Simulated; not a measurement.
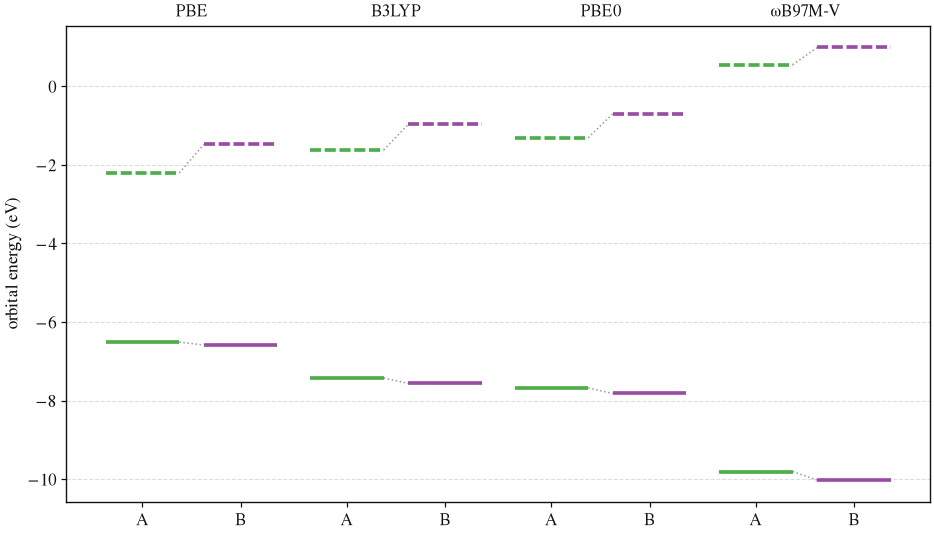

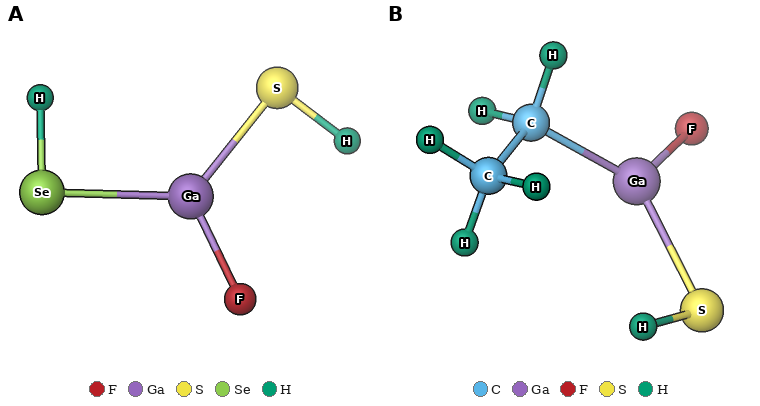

One change: A, GaH₂SeSF (SMILES [F][Ga]([SH])[SeH]), becomes B, C₂H₆FGaS (SMILES C[CH2][Ga]([F])[SH]). SeH on Ga is replaced by C₂H₅. HOMO (solid) and LUMO (dashed) computed in def2-TZVPP at PBE0-D4/def2-TZVP geometries, both minima by their frequencies, gas phase. Empty levels above zero depend strongly on the basis.

> What does the change do to HOMO and LUMO?

PBE: the HOMO falls by 0.08 eV, the LUMO rises by 0.72 eV, and the separation goes from 4.31 to 5.11 eV. B3LYP: the HOMO falls by 0.14 eV, the LUMO rises by 0.65 eV, and the separation goes from 5.80 to 6.59 eV. PBE0: the HOMO falls by 0.14 eV, the LUMO rises by 0.61 eV, and the separation goes from 6.37 to 7.12 eV. ωB97M-V: the HOMO falls by 0.22 eV, the LUMO rises by 0.44 eV, and the separation goes from 10.36 to 11.01 eV.

> Do the functionals agree on the effect?

They agree on the direction for both levels; the HOMO shift lies between −0.22 and −0.08 eV and the LUMO shift between 0.44 and 0.72 eV, while the separations themselves differ by up to 6.0 eV between functionals.

Caveats: one conformer of each flexible molecule.
